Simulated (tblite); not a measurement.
# Run report: C2H6AlN, geometry relaxation (part 1 of 2)

System: C2H6AlN (Al(NCMe)H3).
Method: GFN1-xTB, R-SCC (tblite 0.8.0).

The geometry comes from this level: GFN2-xTB.

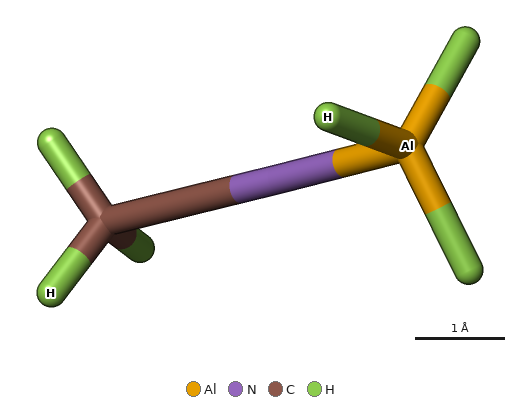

Fig. 1: The input geometry (stick view, seen at a tilt). Sticks mark near contacts.

### Input (script.py)
```python
import json
import numpy as np
from tblite.interface import Calculator
from tblite.interface import symbols_to_numbers
from scipy.optimize import minimize

symbols = list(map(str, np.loadtxt("input.xyz", skiprows=2, usecols=0, dtype=str, ndmin=1)))
numbers = np.array(symbols_to_numbers(symbols))
positions = np.loadtxt("input.xyz", skiprows=2, usecols=(1, 2, 3), ndmin=2) / 0.529177210903

xtb = Calculator("GFN1-xTB", numbers, positions, charge=0, uhf=0)
xtb.set("verbosity", 0)
xtb.set("accuracy", 0.01)
last, frames, energies, grads = [None], [], [], []

def fun(x):
    xtb.update(x.reshape(-1, 3))
    last[0] = xtb.singlepoint(last[0])
    return float(last[0].get('energy')), last[0].get('gradient').ravel()

def show(x):
    e, g = fun(x)
    frames.append(x.reshape(-1, 3).tolist())
    energies.append(e)
    grads.append(g.reshape(-1, 3).tolist())
    print(f"{len(energies) - 1:4d} {e:16.9f} {np.abs(g).max():12.3e} {np.linalg.norm(g):12.3e}")

print("step      energy/Eh       max grad     grad norm")
show(positions.ravel())
opt = minimize(fun, positions.ravel(), jac=True, method="BFGS", callback=show, options={"gtol": 3e-05, "maxiter": 500})
print("converged:", opt.success, "-", opt.message)
fun(opt.x)
sp = last[0]
final = opt.x.reshape(-1, 3)
print("final geometry (angstrom)")
for s, p in zip(symbols, final * 0.529177210903):
    print(f"{s:<2} {p[0]:12.6f} {p[1]:12.6f} {p[2]:12.6f}")
print(f"Total energy: {sp.get('energy') * 2625.4996:.8f} kJ/mol")
eps = np.atleast_2d(sp.get("orbital-energies")) * 27.211386
occ = np.atleast_2d(sp.get("orbital-occupations"))
filled = occ.sum(axis=0) if eps.shape[0] == 1 else occ[0]
homo = np.nonzero(filled > 0.5)[0].max()
print(f"HOMO {eps[0, homo]:.4f} eV")
if homo + 1 < eps.shape[1]:
    print(f"LUMO {eps[0, homo + 1]:.4f} eV, gap {eps[0, homo + 1] - eps[0, homo]:.4f} eV")
mu = sp.get("dipole") * 2.541746
print(f"dipole: {np.linalg.norm(mu):.4f} D, components " + " ".join(f"{c:.4f}" for c in mu))
q = sp.get("charges")
print("Charges:", " ".join(f"{s}{i + 1}={c:+.4f}" for i, (s, c) in enumerate(zip(symbols, q))))
out = {k: np.asarray(sp.get(k)).tolist() for k in ("energy", "gradient", "charges", "dipole", "orbital-energies", "orbital-occupations")}
out.update(symbols=symbols, positions=(positions * 0.529177210903).tolist(), final=final.tolist(), frames=frames, step_energies=energies, grads=grads, success=bool(opt.success))
json.dump(out, open("results.json", "w"))
```

### File input.xyz
```
10

Al     0.000310     0.006500    -2.379560
N     -0.030830     0.004850    -0.394340
C     -0.013770     0.000190     0.750820
C      0.003440    -0.006390     2.173660
H     -1.019040    -0.040950     2.550250
H      0.493030     0.897730     2.535930
H      0.549840    -0.881010     2.526910
H      1.560420     0.007590    -2.557000
H     -0.772820     1.352910    -2.602760
H     -0.770580    -1.341420    -2.603900
```

Launch command:
```bash
python script.py
```

### Output
```
step      energy/Eh       max grad     grad norm
   0    -11.924957503    1.256e-02    1.979e-02
   1    -11.925259572    6.608e-03    1.409e-02
   2    -11.925535283    1.468e-02    2.103e-02
   3    -11.925729288    1.010e-02    1.478e-02
   4    -11.925861225    7.447e-03    1.007e-02
   5    -11.925962348    1.564e-03    3.912e-03
   6    -11.925978268    1.385e-03    3.679e-03
   7    -11.926005114    1.323e-03    3.222e-03
   8    -11.926041128    1.216e-03    3.740e-03
   9    -11.926062567    1.886e-03    4.295e-03
  10    -11.926097301    2.262e-03    4.468e-03
  11    -11.926143257    1.890e-03    3.572e-03
  12    -11.926161049    9.690e-04    2.320e-03
  13    -11.926169709    8.282e-04    1.757e-03
  14    -11.926174730    7.304e-04    1.713e-03
  15    -11.926181169    6.229e-04    1.574e-03
  16    -11.926186041    5.136e-04    1.053e-03
  17    -11.926187906    2.051e-04    4.905e-04
  18    -11.926188271    2.060e-04    3.459e-04
  19    -11.926188450    1.835e-04    3.113e-04
  20    -11.926188708    1.137e-04    2.606e-04
  21    -11.926188894    9.154e-05    1.761e-04
  22    -11.926188963    4.769e-05    1.123e-04
  23    -11.926188983    4.719e-05    1.044e-04
  24    -11.926189007    4.716e-05    1.162e-04
  25    -11.926189049    4.672e-05    1.424e-04
  26    -11.926189126    6.812e-05    1.815e-04
  27    -11.926189268    9.436e-05    2.364e-04
  28    -11.926189521    1.349e-04    3.122e-04
  29    -11.926189951    1.838e-04    4.120e-04
  30    -11.926190592    2.305e-04    5.223e-04
  31    -11.926191157    2.150e-04    5.279e-04
  32    -11.926191635    2.266e-04    4.170e-04
  33    -11.926191989    2.223e-04    3.034e-04
  34    -11.926192162    1.996e-04    2.919e-04
  35    -11.926192349    1.660e-04    3.076e-04
  36    -11.926192639    1.276e-04    3.313e-04
  37    -11.926193032    2.021e-04    3.351e-04
  38    -11.926193328    1.942e-04    2.709e-04
  39    -11.926193463    1.207e-04    1.703e-04
  40    -11.926193504    5.550e-05    9.935e-05
  41    -11.926193522    2.771e-05    6.021e-05
converged: True - Optimization terminated successfully.
final geometry (angstrom)
Al     0.000887     0.006662    -2.431696
N      0.000147     0.001014    -0.388585
C     -0.000156    -0.002214     0.761779
C     -0.000920    -0.006057     2.207189
H     -1.025848    -0.040983     2.577023
H      0.481659     0.897499     2.580287
H      0.540569    -0.877490     2.575841
H      1.529739     0.007639    -2.626984
H     -0.763403     1.331220    -2.624015
H     -0.762673    -1.317289    -2.630830
Total energy: -31312.21632108 kJ/mol
HOMO -11.1066 eV
LUMO -7.4267 eV, gap 3.6799 eV
dipole: 7.5873 D, components -0.0051 -0.0205 7.5873
Charges: Al1=+0.2642 N2=-0.1534 C3=+0.2302 C4=-0.0808 H5=+0.0767 H6=+0.0767 H7=+0.0767 H8=-0.1635 H9=-0.1634 H10=-0.1634
```

### Trajectory as extended XYZ (Å, eV, eV/Å), 22 of the 42 frames kept, from step=0 to step=41
```
10
Properties=species:S:1:pos:R:3:forces:R:3 step=0 energy=-324.49462
Al    0.0003    0.0065   -2.3796    0.0112  -0.0015  -0.3613
N    -0.0308    0.0049   -0.3943   -0.0008   0.0023  -0.4540
C    -0.0138    0.0002    0.7508   -0.0117  -0.0006  -0.1027
C     0.0034   -0.0064    2.1737    0.0090  -0.0010   0.6456
H    -1.0190   -0.0410    2.5503    0.0120  -0.0001   0.0773
H     0.4930    0.8977    2.5359   -0.0042  -0.0094   0.0797
H     0.5498   -0.8810    2.5269   -0.0041   0.0078   0.0799
H     1.5604    0.0076   -2.5570   -0.2945   0.0000   0.0067
H    -0.7728    1.3529   -2.6028    0.1413  -0.2482   0.0139
H    -0.7706   -1.3414   -2.6039    0.1417   0.2508   0.0148
10
Properties=species:S:1:pos:R:3:forces:R:3 step=2 energy=-324.51035
Al    0.0007    0.0065   -2.3940    0.0052   0.0000  -0.2509
N    -0.0307    0.0049   -0.4028   -0.0007   0.0017  -0.4082
C    -0.0143    0.0002    0.7423    0.0028  -0.0038   0.7548
C     0.0037   -0.0064    2.1923   -0.0070   0.0009  -0.4584
H    -1.0195   -0.0410    2.5542   -0.0761  -0.0031   0.1426
H     0.4933    0.8982    2.5399    0.0389   0.0693   0.1414
H     0.5502   -0.8815    2.5309    0.0426  -0.0663   0.1402
H     1.5490    0.0076   -2.5569   -0.1661   0.0001  -0.0234
H    -0.7673    1.3433   -2.6024    0.0803  -0.1412  -0.0194
H    -0.7651   -1.3317   -2.6035    0.0801   0.1424  -0.0187
10
Properties=species:S:1:pos:R:3:forces:R:3 step=4 energy=-324.51922
Al    0.0011    0.0064   -2.4076    0.0003   0.0008  -0.1241
N    -0.0305    0.0049   -0.4065    0.0101  -0.0019   0.3829
C    -0.0147    0.0001    0.7452   -0.0060   0.0004  -0.1612
C     0.0037   -0.0064    2.1916   -0.0045   0.0006  -0.2089
H    -1.0213   -0.0411    2.5598    0.0263   0.0005   0.0850
H     0.4943    0.8998    2.5455   -0.0117  -0.0234   0.0824
H     0.5512   -0.8831    2.5365   -0.0131   0.0226   0.0827
H     1.5392    0.0076   -2.5577   -0.0488   0.0002  -0.0473
H    -0.7626    1.3350   -2.6029    0.0240  -0.0427  -0.0460
H    -0.7604   -1.3233   -2.6040    0.0235   0.0429  -0.0456
10
Properties=species:S:1:pos:R:3:forces:R:3 step=6 energy=-324.52240
Al    0.0012    0.0065   -2.4186   -0.0017   0.0008  -0.0160
N    -0.0302    0.0049   -0.4028    0.0046  -0.0004  -0.0117
C    -0.0150    0.0001    0.7463   -0.0002  -0.0003   0.0479
C     0.0035   -0.0064    2.1883   -0.0013  -0.0001   0.0712
H    -1.0203   -0.0411    2.5652    0.0623   0.0019   0.0307
H     0.4939    0.8990    2.5509   -0.0305  -0.0564   0.0272
H     0.5508   -0.8823    2.5418   -0.0336   0.0543   0.0281
H     1.5328    0.0076   -2.5599    0.0322   0.0002  -0.0591
H    -0.7595    1.3295   -2.6050   -0.0157   0.0266  -0.0593
H    -0.7573   -1.3178   -2.6061   -0.0161  -0.0266  -0.0590
10
Properties=species:S:1:pos:R:3:forces:R:3 step=8 energy=-324.52411
Al    0.0012    0.0065   -2.4257    0.0001  -0.0004   0.0288
N    -0.0295    0.0048   -0.3996    0.0032  -0.0002  -0.0555
C    -0.0152    0.0001    0.7495    0.0007  -0.0002   0.0186
C     0.0033   -0.0064    2.1907   -0.0013  -0.0003   0.0441
H    -1.0154   -0.0409    2.5711   -0.0625  -0.0022   0.0458
H     0.4915    0.8946    2.5563    0.0287   0.0548   0.0415
H     0.5482   -0.8780    2.5474    0.0323  -0.0527   0.0412
H     1.5322    0.0076   -2.5662    0.0392   0.0002  -0.0553
H    -0.7592    1.3289   -2.6112   -0.0203   0.0346  -0.0547
H    -0.7571   -1.3172   -2.6122   -0.0201  -0.0337  -0.0545
10
Properties=species:S:1:pos:R:3:forces:R:3 step=10 energy=-324.52564
Al    0.0011    0.0066   -2.4317    0.0014  -0.0010   0.0444
N    -0.0287    0.0048   -0.3969    0.0024  -0.0003  -0.0164
C    -0.0154    0.0000    0.7528    0.0010  -0.0002  -0.0140
C     0.0031   -0.0064    2.1952   -0.0008  -0.0002   0.0118
H    -1.0129   -0.0409    2.5795   -0.1163  -0.0039   0.0353
H     0.4902    0.8922    2.5641    0.0539   0.1032   0.0323
H     0.5468   -0.8757    2.5553    0.0604  -0.0993   0.0315
H     1.5337    0.0077   -2.5759    0.0181   0.0002  -0.0433
H    -0.7601    1.3302   -2.6208   -0.0103   0.0173  -0.0409
H    -0.7579   -1.3184   -2.6217   -0.0099  -0.0160  -0.0408
10
Properties=species:S:1:pos:R:3:forces:R:3 step=12 energy=-324.52738
Al    0.0011    0.0066   -2.4367    0.0012  -0.0007   0.0322
N    -0.0275    0.0046   -0.3938    0.0013  -0.0004   0.0473
C    -0.0155   -0.0001    0.7567    0.0018  -0.0005   0.0108
C     0.0027   -0.0064    2.2025    0.0007   0.0001   0.0089
H    -1.0140   -0.0410    2.5913   -0.0498  -0.0015  -0.0163
H     0.4906    0.8931    2.5751    0.0216   0.0451  -0.0150
H     0.5473   -0.8766    2.5662    0.0245  -0.0430  -0.0151
H     1.5367    0.0077   -2.5904   -0.0238   0.0001  -0.0212
H    -0.7617    1.3328   -2.6350    0.0113  -0.0200  -0.0156
H    -0.7596   -1.3208   -2.6359    0.0113   0.0208  -0.0159
10
Properties=species:S:1:pos:R:3:forces:R:3 step=14 energy=-324.52775
Al    0.0011    0.0066   -2.4347   -0.0003   0.0001   0.0169
N    -0.0274    0.0046   -0.3928    0.0014  -0.0004   0.0312
C    -0.0154   -0.0001    0.7576    0.0017  -0.0005   0.0376
C     0.0027   -0.0065    2.2039    0.0006   0.0000   0.0210
H    -1.0167   -0.0410    2.5909    0.0169   0.0007  -0.0251
H     0.4917    0.8955    2.5747   -0.0099  -0.0145  -0.0226
H     0.5486   -0.8789    2.5659   -0.0106   0.0144  -0.0220
H     1.5364    0.0077   -2.5920   -0.0228   0.0001  -0.0159
H    -0.7615    1.3325   -2.6364    0.0116  -0.0206  -0.0103
H    -0.7594   -1.3205   -2.6373    0.0113   0.0206  -0.0107
10
Properties=species:S:1:pos:R:3:forces:R:3 step=16 energy=-324.52805
Al    0.0011    0.0066   -2.4326   -0.0011   0.0005   0.0099
N    -0.0271    0.0046   -0.3894    0.0015  -0.0003  -0.0048
C    -0.0153   -0.0001    0.7608    0.0014  -0.0002   0.0141
C     0.0027   -0.0065    2.2063   -0.0002   0.0000   0.0085
H    -1.0179   -0.0411    2.5900    0.0264   0.0009  -0.0064
H     0.4921    0.8966    2.5739   -0.0137  -0.0239  -0.0037
H     0.5490   -0.8799    2.5651   -0.0150   0.0233  -0.0029
H     1.5346    0.0077   -2.5953   -0.0064   0.0001  -0.0082
H    -0.7607    1.3309   -2.6390    0.0037  -0.0069  -0.0030
H    -0.7585   -1.3189   -2.6399    0.0033   0.0065  -0.0036
10
Properties=species:S:1:pos:R:3:forces:R:3 step=18 energy=-324.52812
Al    0.0011    0.0066   -2.4329   -0.0003   0.0002   0.0106
N    -0.0269    0.0045   -0.3881    0.0014  -0.0003  -0.0065
C    -0.0152   -0.0002    0.7622    0.0014  -0.0001  -0.0060
C     0.0027   -0.0065    2.2074   -0.0003   0.0000  -0.0047
H    -1.0172   -0.0410    2.5910    0.0011   0.0001   0.0016
H     0.4917    0.8959    2.5749   -0.0016  -0.0018   0.0042
H     0.5485   -0.8793    2.5662   -0.0015   0.0019   0.0047
H     1.5340    0.0078   -2.5976   -0.0026   0.0000  -0.0045
H    -0.7604    1.3304   -2.6411    0.0014  -0.0027   0.0005
H    -0.7583   -1.3183   -2.6420    0.0011   0.0026   0.0000
10
Properties=species:S:1:pos:R:3:forces:R:3 step=20 energy=-324.52813
Al    0.0011    0.0066   -2.4325    0.0004  -0.0002   0.0059
N    -0.0268    0.0045   -0.3883    0.0016  -0.0003  -0.0004
C    -0.0151   -0.0002    0.7620    0.0014  -0.0002  -0.0049
C     0.0026   -0.0065    2.2073   -0.0002   0.0000  -0.0039
H    -1.0169   -0.0410    2.5913   -0.0054  -0.0001  -0.0002
H     0.4914    0.8956    2.5754    0.0014   0.0041   0.0021
H     0.5483   -0.8789    2.5667    0.0018  -0.0037   0.0026
H     1.5339    0.0078   -2.5982   -0.0023   0.0000  -0.0034
H    -0.7603    1.3303   -2.6413    0.0007  -0.0015   0.0014
H    -0.7583   -1.3182   -2.6423    0.0006   0.0018   0.0008
```

The tblite run behind this (10 atoms in its input) took 0.98 s (wall time) on one thread of Intel Xeon at 2.7 GHz. The host was shared with other jobs, which can slow a run.
